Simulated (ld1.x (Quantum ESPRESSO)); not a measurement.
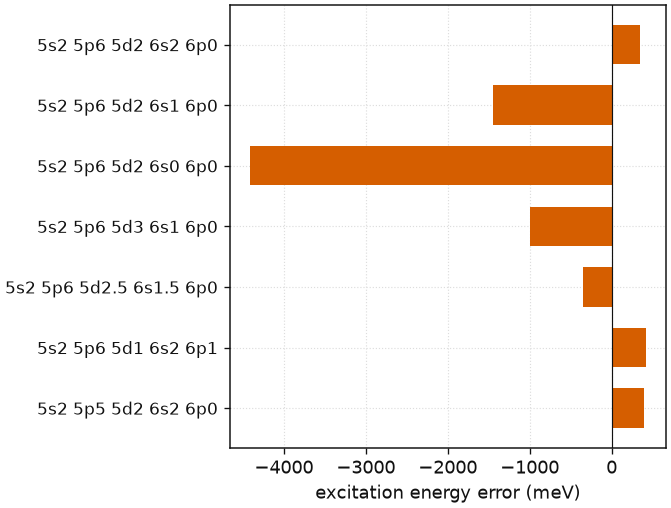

Errors, all-electron minus pseudo, of the energies of valence configurations relative to the unpolarised reference 5s2 5p6 5d2 6s1.75 6p0.25.

- Worst configuration: 5s2 5p6 5d2 6s0 6p0 (charge +2): the error is -4420 meV on an all-electron energy of +21.22 eV relative to the reference, or 21 %. Note that the pseudo-atom misses its own reference levels by up to 1.44 eV.
- Configurations within 10 meV and within 50 meV: 0 and 0 of 7.
- Errors in meV: 5s2 5p6 5d2 6s2 6p0: +348; 5s2 5p6 5d2 6s1 6p0: -1453; 5s2 5p6 5d2 6s0 6p0: -4420; 5s2 5p6 5d3 6s1 6p0: -1002; 5s2 5p6 5d2.5 6s1.5 6p0: -345; 5s2 5p6 5d1 6s2 6p1: +422; 5s2 5p5 5d2 6s2 6p0: +401.

## Run report: Hf, pseudopotential generation (part 1 of 2)

- system: hafnium (Hf, Z = 72), core [Kr] 4d10 4f14, reference valence 5s2 5p6 5d2 6s1.75 6p0.25, valence charge 12.
- method: TM potential, PBE, scalar-relativistic, made with ld1.x (Quantum ESPRESSO) 7.5

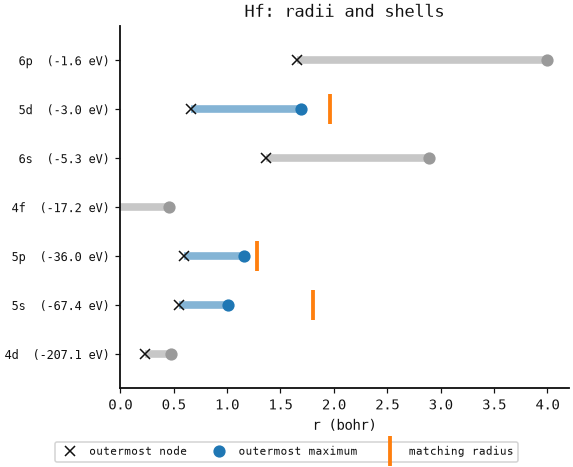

Outer shells of the all-electron reference atom: each bar runs from the outermost node (or the nucleus) to the outermost maximum of u(r); the tick is the radius chosen for the pseudo-wave. Shells without a tick have no pseudo-wave of their own. Levels, nodes and maxima are from ld1.x, scalar-relativistic.

- Radii against the shells: 5s: 1.80 bohr, outside the maximum; 5p: 1.28 bohr, outside the maximum; 5d: 1.96 bohr, outside the maximum.

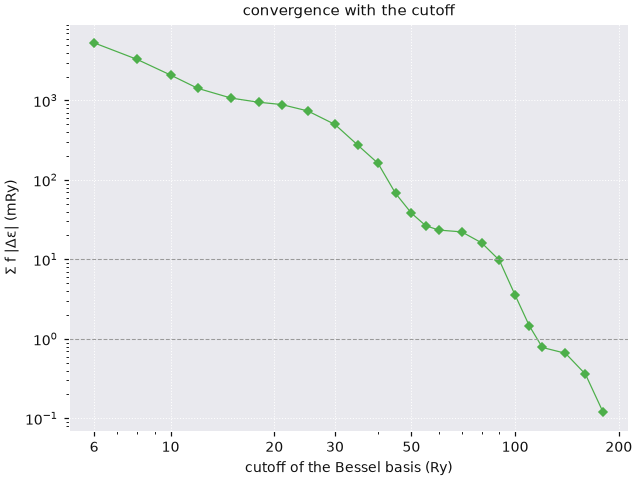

The pseudo-atom Hamiltonian at the reference potential is diagonalised in spherical Bessel functions (20 bohr box) up to the cutoff. Curve: occupation-weighted sum of the valence levels' distances from their values at 400 Ry.

- Error at 30 Ry: about 500 mRy.
- Cutoffs for 10 and 1 mRy in the occupation-weighted sum of levels: 90 Ry and 120 Ry, on the ladder of cutoffs that was run. The potential isn't sound: the pseudo-atom misses its own reference levels by up to 1.44 eV.

Input and output of the run follow.

Input file:
```
 &input
   title='Hf', zed=72., rel=1, dft='PBE', iswitch=3,
   config='[Xe] 4f14 5d2 6s1.75 6p0.25',
   nld=3, rlderiv=2.15, eminld=-7.0, emaxld=5.0, deld=0.02
 /
 &inputp
   pseudotype=2, tm=.true., lloc=0,
   nlcc=.true., new_core_ps=.true.,
   file_pseudopw='Hf.UPF', file_wfcaegen='ae.wfc', file_wfcncgen='nc.wfc', file_beta='beta', file_chi='chi'
 /
3
5P  2  1   6.00   0.00  1.28  1.28  0.0
5D  3  2   2.00   0.00  1.96  1.96  0.0
5S  1  0   2.00   0.00  1.80  1.80  0.0
 &test
   configts(1)='5s2 5p6 5d2 6s1.75 6p0.25'
 /
```

Input of the test run:
```
 &input
   title='Hf', zed=72., rel=1, dft='PBE', iswitch=2,
   config='[Xe] 4f14 5d2 6s1.75 6p0.25'
 /
 &test
   file_pseudo='Hf.UPF', nconf=8,
   configts(1)='5s2 5p6 5d2 6s1.75 6p0.25',
   configts(2)='5s2 5p6 5d2 6s2 6p0',
   configts(3)='5s2 5p6 5d2 6s1 6p0',
   configts(4)='5s2 5p6 5d2 6s0 6p0',
   configts(5)='5s2 5p6 5d3 6s1 6p0',
   configts(6)='5s2 5p6 5d2.5 6s1.5 6p0',
   configts(7)='5s2 5p6 5d1 6s2 6p1',
   configts(8)='5s2 5p5 5d2 6s2 6p0'
 /
```

Command:
```bash
ld1.x < Hf.in > Hf.out
```

Output:
```
     Program LD1 v.7.5
     --------------------------- All-electron run ----------------------------

     Hf
     scalar relativistic calculation

     atomic number is 72.00
     dft =PBE   lsd =0 sic =0 latt =0  beta=0.20 tr2=1.0E-14
     Exchange-correlation= PBE
                           (   1   4   3   4   0   0   0)
     mesh =1271 r(mesh) =  99.31870 a.u. xmin = -7.00 dx = 0.01250
     1 Ry =  13.60569312 eV, c = 137.03599908

     n l     nl                  e(Ry)          e(Ha)          e(eV)
     1 0     1S 1( 2.00)     -4798.6392     -2399.3196    -65288.8123
     2 0     2S 1( 2.00)      -820.6735      -410.3367    -11165.8314
     2 1     2P 1( 6.00)      -720.5436      -360.2718     -9803.4957
     3 0     3S 1( 2.00)      -187.0148       -93.5074     -2544.4658
     3 1     3P 1( 6.00)      -157.1064       -78.5532     -2137.5419
     4 0     4S 1( 2.00)       -37.6995       -18.8498      -512.9280
     4 1     4P 1( 6.00)       -27.8896       -13.9448      -379.4572
     3 2     3D 1(10.00)      -121.7310       -60.8655     -1656.2344
     5 0     5S 1( 2.00)        -4.9535        -2.4767       -67.3957
     5 1     5P 1( 6.00)        -2.6425        -1.3213       -35.9533
     4 2     4D 1(10.00)       -15.2179        -7.6089      -207.0495
     4 3     4F 1(14.00)        -1.2652        -0.6326       -17.2134
     5 2     5D 1( 2.00)        -0.2205        -0.1103        -3.0001
     6 0     6S 1( 1.75)        -0.3930        -0.1965        -5.3474
     6 1     6P 1( 0.25)        -0.1161        -0.0580        -1.5791

     final scf error:  8.7E-15 reached in  26 iterations

     Etot =  -30156.374295 Ry,  -15078.187147 Ha, -410298.374355 eV

     Ekin =   33046.641559 Ry,   16523.320780 Ha,  449622.463802 eV
     Encl =  -74398.410388 Ry,  -37199.205194 Ha,-1012241.940579 eV
     Eh   =   11810.524073 Ry,    5905.262037 Ha,  160690.366161 eV
     Exc  =    -615.129539 Ry,    -307.564770 Ha,   -8369.263739 eV

     normalization and overlap integrals

     s(1S/1S) =  1.000000  <r> =   0.0190  <r2> =    0.0005  r(max) =   0.0120
     s(2S/2S) =  1.000000  <r> =   0.0804  <r2> =    0.0076  r(max) =   0.0679
     s(2P/2P) =  1.000000  <r> =   0.0717  <r2> =    0.0063  r(max) =   0.0556
     s(3S/3S) =  1.000000  <r> =   0.2086  <r2> =    0.0498  r(max) =   0.1917
     s(3P/3P) =  1.000000  <r> =   0.2085  <r2> =    0.0504  r(max) =   0.1893
     s(4S/4S) =  1.000000  <r> =   0.4682  <r2> =    0.2475  r(max) =   0.4375
     s(4P/4P) =  1.000000  <r> =   0.4976  <r2> =    0.2818  r(max) =   0.4599
     s(3D/3D) =  1.000000  <r> =   0.1890  <r2> =    0.0419  r(max) =   0.1550
     s(5S/5S) =  1.000000  <r> =   1.1348  <r2> =    1.4495  r(max) =   1.0109
     s(5P/5P) =  1.000000  <r> =   1.3420  <r2> =    2.0495  r(max) =   1.1599
     s(4D/4D) =  1.000000  <r> =   0.5352  <r2> =    0.3323  r(max) =   0.4716
     s(4F/4F) =  1.000000  <r> =   0.6772  <r2> =    0.5952  r(max) =   0.4542
     s(5D/5D) =  1.000000  <r> =   2.4830  <r2> =    7.7265  r(max) =   1.6876
     s(6S/6S) =  1.000000  <r> =   3.4306  <r2> =   13.4281  r(max) =   2.8888
     s(6P/6P) =  1.000000  <r> =   5.0847  <r2> =   30.2102  r(max) =   3.9982

     ------------------------ End of All-electron run ------------------------

     --------------------- Generating NC pseudopotential ---------------------

      Generating local pot.: lloc=0, matching radius rcloc =   1.8000

      Computing core charge for nlcc:

       r > 0.91 : true rho core
      Core charge pseudized with two Bessel functions
      Integrated core pseudo-charge :  28.52

      Wfc   5P  rcut= 1.282  Using Troullier-Martins method

      Wfc   5D  rcut= 1.961  Using Troullier-Martins method

     ------------------- End of pseudopotential generation -------------------

     --------------------------- All-electron run ----------------------------

     Hf
     scalar relativistic calculation

     atomic number is 72.00
     dft =PBE   lsd =0 sic =0 latt =0  beta=0.20 tr2=1.0E-14
     Exchange-correlation= PBE
                           (   1   4   3   4   0   0   0)
     mesh =1271 r(mesh) =  99.31870 a.u. xmin = -7.00 dx = 0.01250
     1 Ry =  13.60569312 eV, c = 137.03599908

     n l     nl                  e(Ry)          e(Ha)          e(eV)
     1 0     1S 1( 2.00)     -4798.6392     -2399.3196    -65288.8123
     2 0     2S 1( 2.00)      -820.6735      -410.3367    -11165.8314
     2 1     2P 1( 6.00)      -720.5436      -360.2718     -9803.4957
     3 0     3S 1( 2.00)      -187.0148       -93.5074     -2544.4658
     3 1     3P 1( 6.00)      -157.1064       -78.5532     -2137.5419
     4 0     4S 1( 2.00)       -37.6995       -18.8498      -512.9280
     4 1     4P 1( 6.00)       -27.8896       -13.9448      -379.4572
     3 2     3D 1(10.00)      -121.7310       -60.8655     -1656.2344
     5 0     5S 1( 2.00)        -4.9535        -2.4767       -67.3957
     5 1     5P 1( 6.00)        -2.6425        -1.3213       -35.9533
     4 2     4D 1(10.00)       -15.2179        -7.6089      -207.0495
     4 3     4F 1(14.00)        -1.2652        -0.6326       -17.2134
     5 2     5D 1( 2.00)        -0.2205        -0.1103        -3.0001
     6 0     6S 1( 1.75)        -0.3930        -0.1965        -5.3474
     6 1     6P 1( 0.25)        -0.1161        -0.0580        -1.5791

     final scf error:  8.7E-15 reached in  26 iterations

     Etot =  -30156.374295 Ry,  -15078.187147 Ha, -410298.374355 eV

     Ekin =   33046.641559 Ry,   16523.320780 Ha,  449622.463802 eV
     Encl =  -74398.410388 Ry,  -37199.205194 Ha,-1012241.940579 eV
     Eh   =   11810.524073 Ry,    5905.262037 Ha,  160690.366161 eV
     Exc  =    -615.129539 Ry,    -307.564770 Ha,   -8369.263739 eV

     normalization and overlap integrals

     s(1S/1S) =  1.000000  <r> =   0.0190  <r2> =    0.0005  r(max) =   0.0120
     s(2S/2S) =  1.000000  <r> =   0.0804  <r2> =    0.0076  r(max) =   0.0679
     s(2P/2P) =  1.000000  <r> =   0.0717  <r2> =    0.0063  r(max) =   0.0556
     s(3S/3S) =  1.000000  <r> =   0.2086  <r2> =    0.0498  r(max) =   0.1917
     s(3P/3P) =  1.000000  <r> =   0.2085  <r2> =    0.0504  r(max) =   0.1893
     s(4S/4S) =  1.000000  <r> =   0.4682  <r2> =    0.2475  r(max) =   0.4375
     s(4P/4P) =  1.000000  <r> =   0.4976  <r2> =    0.2818  r(max) =   0.4599
     s(3D/3D) =  1.000000  <r> =   0.1890  <r2> =    0.0419  r(max) =   0.1550
     s(5S/5S) =  1.000000  <r> =   1.1348  <r2> =    1.4495  r(max) =   1.0109
     s(5P/5P) =  1.000000  <r> =   1.3420  <r2> =    2.0495  r(max) =   1.1599
     s(4D/4D) =  1.000000  <r> =   0.5352  <r2> =    0.3323  r(max) =   0.4716
     s(4F/4F) =  1.000000  <r> =   0.6772  <r2> =    0.5952  r(max) =   0.4542
     s(5D/5D) =  1.000000  <r> =   2.4830  <r2> =    7.7265  r(max) =   1.6876
     s(6S/6S) =  1.000000  <r> =   3.4306  <r2> =   13.4281  r(max) =   2.8888
     s(6P/6P) =  1.000000  <r> =   5.0847  <r2> =   30.2102  r(max) =   3.9982

     ------------------------ End of All-electron run ------------------------

     Computing logarithmic derivative in   2.15352
     Computing logarithmic derivative in   2.15352
     Computing the partial wave expansion
       no projector for channel:   0
     R is outside the sphere for l=    1 j= 0.00
     R is outside the sphere for l=    2 j= 0.00

     ---------------------- Testing the pseudopotential ----------------------

     Hf
     scalar relativistic calculation

     atomic number is 72.00   valence charge is 12.00
     dft =PBE   lsd =0 sic =0 latt =0  beta=0.20 tr2=1.0E-14
     mesh =1271 r(mesh) =  99.31870 xmin = -7.00 dx = 0.01250

     n l     nl             e AE (Ry)        e PS (Ry)    De AE-PS (Ry)
     1 0     5S   1( 2.00)       -4.95350       -4.95349       -0.00000
     2 1     5P   1( 6.00)       -2.64252       -2.64256        0.00004
     3 2     5D   1( 2.00)       -0.22050       -0.22050       -0.00000
     2 0     6S   1( 1.75)       -0.39303       -0.49913        0.10611  !
     3 1     6P   1( 0.25)       -0.11606       -0.11662        0.00056

     eps = 8.3E-15  iter = 26

     Etot =  -30156.374295 Ry,  -15078.187147 Ha, -410298.374355 eV
     Etotps =  -190.230945 Ry,     -95.115473 Ha,   -2588.223863 eV

     Ekin =      29.356625 Ry,      14.678313 Ha,     399.417235 eV
     Encl =    -191.324038 Ry,     -95.662019 Ha,   -2603.096152 eV
     Ehrt =      76.698963 Ry,      38.349481 Ha,    1043.542550 eV
     Ecxc =    -106.167988 Ry,     -53.083994 Ha,   -1444.489068 eV
     (Ecc =     -88.462691 Ry,     -44.231345 Ha,   -1203.596225 eV)
     Epseu=       1.205493 Ry,       0.602747 Ha,      16.401573 eV

     ---------------------- End of pseudopotential test ----------------------
```

Output of the test run (extracts):
```
     ---------------------- Testing the pseudopotential ----------------------

     Hf
     scalar relativistic calculation

     atomic number is 72.00   valence charge is 12.00
     dft =PBE   lsd =0 sic =0 latt =0  beta=0.20 tr2=1.0E-14
     mesh =1271 r(mesh) =  99.31870 xmin = -7.00 dx = 0.01250

     n l     nl             e AE (Ry)        e PS (Ry)    De AE-PS (Ry)
     1 0     5S   1( 2.00)       -4.95350       -4.95349       -0.00000
     2 1     5P   1( 6.00)       -2.64252       -2.64256        0.00004
     3 2     5D   1( 2.00)       -0.22050       -0.22050       -0.00000
     2 0     6S   1( 1.75)       -0.39303       -0.49913        0.10611  !
     3 1     6P   1( 0.25)       -0.11606       -0.11662        0.00056

     eps = 9.0E-15  iter = 26

     Etot =  -30156.374295 Ry,  -15078.187147 Ha, -410298.374356 eV
     Etotps =  -190.230945 Ry,     -95.115473 Ha,   -2588.223864 eV

     Ekin =      29.356625 Ry,      14.678313 Ha,     399.417235 eV
     Encl =    -191.324038 Ry,     -95.662019 Ha,   -2603.096153 eV
     Ehrt =      76.698963 Ry,      38.349481 Ha,    1043.542550 eV
     Ecxc =    -106.167988 Ry,     -53.083994 Ha,   -1444.489068 eV
     (Ecc =     -88.462691 Ry,     -44.231345 Ha,   -1203.596225 eV)
     Epseu=       1.205493 Ry,       0.602747 Ha,      16.401573 eV

     ---------------------- End of pseudopotential test ----------------------

     ---------------------- Testing the pseudopotential ----------------------

     Hf
     scalar relativistic calculation

     atomic number is 72.00   valence charge is 12.00
     dft =PBE   lsd =0 sic =0 latt =0  beta=0.20 tr2=1.0E-14
     mesh =1271 r(mesh) =  99.31870 xmin = -7.00 dx = 0.01250

     n l     nl             e AE (Ry)        e PS (Ry)    De AE-PS (Ry)
     1 0     5S   1( 2.00)       -4.92555       -4.91144       -0.01411  !
     2 1     5P   1( 6.00)       -2.61460       -2.60327       -0.01134  !
     3 2     5D   1( 2.00)       -0.19761       -0.19062       -0.00700  !
     2 0     6S   1( 2.00)       -0.37544       -0.47310        0.09765  !
     3 1     6P   1( 0.00)       -0.10262       -0.10169       -0.00093

     eps = 9.0E-15  iter = 21

     Etot =  -30156.442974 Ry,  -15078.221487 Ha, -410299.308785 eV
     Etotps =  -190.325182 Ry,     -95.162591 Ha,   -2589.506019 eV
     dEtot_ae =      -0.068679 Ry
     dEtot_ps =      -0.094237 Ry,   Delta E=       0.025557 Ry

     Ekin =      29.328368 Ry,      14.664184 Ha,     399.032770 eV
     Encl =    -191.749604 Ry,     -95.874802 Ha,   -2608.886269 eV
     Ehrt =      77.136440 Ry,      38.568220 Ha,    1049.494725 eV
     Ecxc =    -106.235052 Ry,     -53.117526 Ha,   -1445.401515 eV
     (Ecc =     -88.462691 Ry,     -44.231345 Ha,   -1203.596225 eV)
     Epseu=       1.194667 Ry,       0.597333 Ha,      16.254269 eV

     ---------------------- End of pseudopotential test ----------------------

     ---------------------- Testing the pseudopotential ----------------------

     Hf
     scalar relativistic calculation

     atomic number is 72.00   valence charge is 12.00
     dft =PBE   lsd =0 sic =0 latt =0  beta=0.20 tr2=1.0E-14
     mesh =1271 r(mesh) =  99.31870 xmin = -7.00 dx = 0.01250

     n l     nl             e AE (Ry)        e PS (Ry)    De AE-PS (Ry)
     1 0     5S   1( 2.00)       -5.43473       -5.50513        0.07040  !
     2 1     5P   1( 6.00)       -3.12470       -3.18538        0.06068  !
     3 2     5D   1( 2.00)       -0.67663       -0.72312        0.04648  !
     2 0     6S   1( 1.00)       -0.80664       -0.97757        0.17093  !
     3 1     6P   1( 0.00)       -0.46737       -0.50394        0.03657  !

     eps = 2.4E-15  iter = 16

     Etot =  -30155.856735 Ry,  -15077.928367 Ha, -410291.332597 eV
     Etotps =  -189.606592 Ry,     -94.803296 Ha,   -2579.729110 eV
     dEtot_ae =       0.517560 Ry
     dEtot_ps =       0.624353 Ry,   Delta E=      -0.106793 Ry

     Ekin =      29.228851 Ry,      14.614425 Ha,     397.678770 eV
     Encl =    -185.006006 Ry,     -92.503003 Ha,   -2517.134939 eV
     Ehrt =      70.575152 Ry,      35.287576 Ha,     960.223853 eV
     Ecxc =    -105.663182 Ry,     -52.831591 Ha,   -1437.620824 eV
     (Ecc =     -88.462691 Ry,     -44.231345 Ha,   -1203.596225 eV)
     Epseu=       1.258593 Ry,       0.629296 Ha,      17.124029 eV

     ---------------------- End of pseudopotential test ----------------------

     ---------------------- Testing the pseudopotential ----------------------

     Hf
     scalar relativistic calculation

     atomic number is 72.00   valence charge is 12.00
     dft =PBE   lsd =0 sic =0 latt =0  beta=0.20 tr2=1.0E-14
     mesh =1271 r(mesh) =  99.31870 xmin = -7.00 dx = 0.01250

     n l     nl             e AE (Ry)        e PS (Ry)    De AE-PS (Ry)
     1 0     5S   1( 2.00)       -6.03295       -6.21452        0.18157  !
     2 1     5P   1( 6.00)       -3.72086       -3.87371        0.15285  !
     3 2     5D   1( 2.00)       -1.22774       -1.34400        0.11626  !
     2 0     6S   1( 0.00)       -1.28626       -1.55401        0.26775  !
     3 1     6P   1( 0.00)       -0.88327       -0.97543        0.09216  !

     eps = 5.1E-16  iter = 19

     Etot =  -30154.814546 Ry,  -15077.407273 Ha, -410277.152887 eV
     Etotps =  -188.346313 Ry,     -94.173157 Ha,   -2562.582136 eV
     dEtot_ae =       1.559749 Ry
     dEtot_ps =       1.884632 Ry,   Delta E=      -0.324883 Ry

     Ekin =      28.810826 Ry,      14.405413 Ha,     391.991256 eV
     Encl =    -176.949841 Ry,     -88.474921 Ha,   -2407.525240 eV
     Ehrt =      63.429809 Ry,      31.714905 Ha,     863.006520 eV
     Ecxc =    -104.957036 Ry,     -52.478518 Ha,   -1428.013218 eV
     (Ecc =     -88.462691 Ry,     -44.231345 Ha,   -1203.596225 eV)
     Epseu=       1.319929 Ry,       0.659964 Ha,      17.958546 eV

     ---------------------- End of pseudopotential test ----------------------

     ---------------------- Testing the pseudopotential ----------------------

     Hf
     scalar relativistic calculation

     atomic number is 72.00   valence charge is 12.00
     dft =PBE   lsd =0 sic =0 latt =0  beta=0.20 tr2=1.0E-14
     mesh =1271 r(mesh) =  99.31870 xmin = -7.00 dx = 0.01250

     n l     nl             e AE (Ry)        e PS (Ry)    De AE-PS (Ry)
     1 0     5S   1( 2.00)       -4.82357       -4.86786        0.04429  !
     2 1     5P   1( 6.00)       -2.52082       -2.55346        0.03264  !
     3 2     5D   1( 3.00)       -0.14602       -0.16381        0.01779  !
     2 0     6S   1( 1.00)       -0.34816       -0.46021        0.11205  !
     3 1     6P   1( 0.00)       -0.09394       -0.10130        0.00736  !

     eps = 5.1E-15  iter = 30

     Etot =  -30156.252406 Ry,  -15078.126203 Ha, -410296.715970 eV
     Etotps =  -190.035415 Ry,     -95.017708 Ha,   -2585.563545 eV
     dEtot_ae =       0.121889 Ry
     dEtot_ps =       0.195530 Ry,   Delta E=      -0.073641 Ry

     Ekin =      30.065915 Ry,      15.032958 Ha,     409.067617 eV
     Encl =    -192.933249 Ry,     -96.466625 Ha,   -2624.990585 eV
     Ehrt =      77.662523 Ry,      38.831261 Ha,    1056.652455 eV
     Ecxc =    -106.177939 Ry,     -53.088969 Ha,   -1444.624448 eV
     (Ecc =     -88.462691 Ry,     -44.231345 Ha,   -1203.596225 eV)
     Epseu=       1.347334 Ry,       0.673667 Ha,      18.331416 eV

     ---------------------- End of pseudopotential test ----------------------
```

(Continued in part 2.) Outcome of the run: generated; the pseudo-atom misses its reference levels by up to 1.44 eV (6s, which has no pseudo-wave of its own).

Timing: the calculation behind this took 2.7 s on one thread (processor not recorded).
